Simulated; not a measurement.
## Hf7Zr7Ti10Nb8C32 (random rock-salt (Hf, Nb, Zr, Ti)C solid solution): energy less the lowest against volume, fitted and tested on a withheld row

System: Hf7Zr7Ti10Nb8C32 (random rock-salt (Hf, Nb, Zr, Ti)C solid solution), 10 Ti, 32 C, 7 Zr, 8 Nb and 7 Hf in the cell. Rock-salt lattice (a = 4.514 A, the mean of the end members), 2 x 2 x 2 cells, metal sites filled at random with 7 Hf, 8 Nb, 7 Zr, 10 Ti; not relaxed, displaced by a Gaussian of 0.02 A. From the study “Scanning the volume in random rock-salt (Hf, Nb, Zr, Ti)C solid solution”.

Method: Kohn-Sham DFT, PBE, PAW set soft_1, plane waves. With the ions carried along unrelaxed the modulus tends to lie above the relaxed one.

The atoms were relaxed once at the start and then carried along with the cell. A modulus read from these rows is that of clamped ions, which lies above the relaxed one where the sites aren't fixed by symmetry.

Computed values, one withheld:

```
volume (Å³/atom)  energy less the lowest (meV/atom)
          10.463                              108.3
          10.807                                  ?
          11.152                               15.3
          11.497                                0.0
          11.842                                1.8
          12.187                               18.1
          12.532                               47.0
```

Fit the rows given and predict the energy less the lowest at volume = 10.807 Å³/atom.

**Law.** Energy against volume follows the Birch–Murnaghan form, which is a polynomial in the Eulerian strain: third order, a cubic in t = (V/11.497)^(−2/3) − 1. In symbols, E = c0 + c1 t + c2 t² + c3 t³, with energy less the lowest in meV/atom.

**Fit.** Least squares on 6 rows gives c0 = 0.032255, c1 = 316.21, c2 = 20791.8 and c3 = 1259.87.

```
volume (Å³/atom)          t  computed     fit  computed − fit
          10.463   0.064843     108.3  108.30            0.00
          11.152   0.020519      15.3   15.29            0.01
          11.497          0       0.0    0.03           -0.03
          11.842  -0.019518       1.8    1.77            0.03
          12.187  -0.038111      18.1   18.11           -0.01
          12.532  -0.055846      47.0   47.00            0.00
```

The slope vanishes at t = -0.007609, so the minimum lies at V = 11.497 × (1 + t)^(−3/2) = 11.63 Å³/atom. There B = V d²E/dV² = (4/9)(1 + t)² (d²E/dt²) / V = 250 GPa.

Shape and fractional positions are held, so this modulus can lie above that of a cell free to relax.

**Prediction.** At volume = 10.807 Å³/atom, t = 0.042124, so the law predicts 50.34 meV/atom. The computed value is 50.3 meV/atom, within one unit of its last digit of the prediction. The row lies between fitted rows, so this is an interpolation. The miss is of the size of the rounding of the printed values.

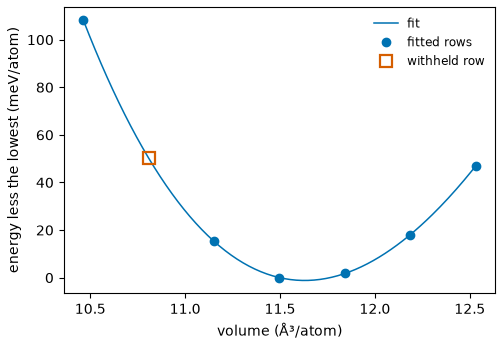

The rows, the fitted law and the withheld row.

Measured cost of this study's runs, whether or not they are used above (single point, PBE, Hf7Zr7Ti10Nb8C32, 64 atoms, k-mesh 2×2×2, cutoff 420 eV): 7 runs, 23 to 29 s each, on 4 threads of AMD EPYC 9B45 (Zen 5), shared host.

[Logs are printed without paths, hosts, clocks, repeated set-up lines and the standing remarks that a program may print on its own settings, such as how far it seeks lower states.]

[Hosts, paths, dates, database ids (printed as entryN), source tags and the programs' standing remarks are cut or masked in the printed files.]

[Scripts of this kind were picked in part by their result: those with far moves, changed bonds, near-zero gaps or large misses at database cells are mostly left out.]
